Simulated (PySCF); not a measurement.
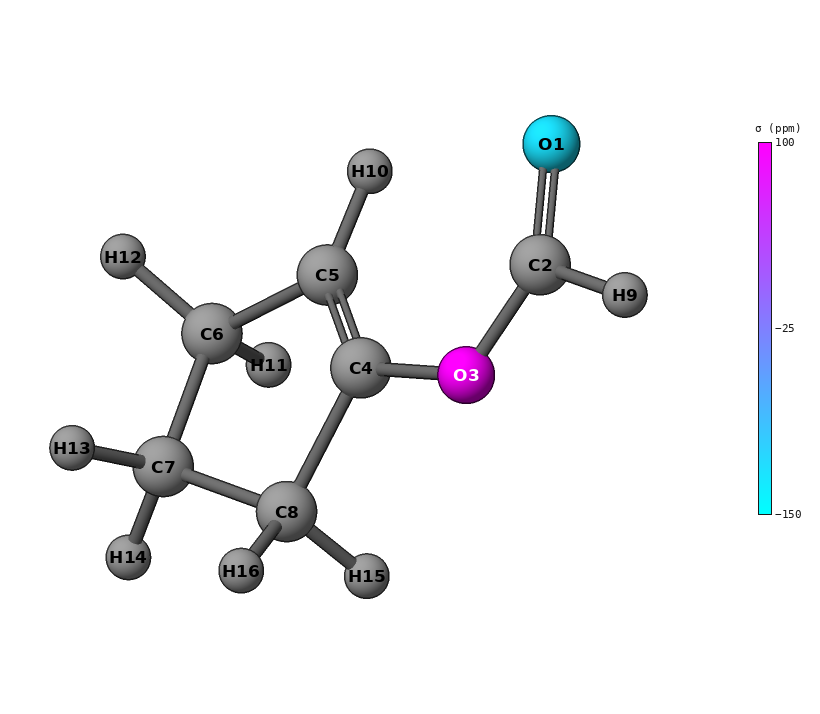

Atoms are coloured by their isotropic NMR shieldings (O only, the others grey). Geometry: a frame of a GFN2-xTB molecular-dynamics simulation, not a minimum. Method: GIAO PBE0/pcSseg-1 NMR shielding, non-relativistic, gas phase (PySCF 2.14.0).

Give the isotropic NMR shieldings of the O atoms atom by atom.

| atom | σ (ppm) |
| --- | --- |
| O1 | −122.3 |
| O3 | 98.8 |

Cost: the PBE0/pcSseg-1 NMR shielding run behind this (16 atoms in its input) took 21 s on one thread (processor not recorded).
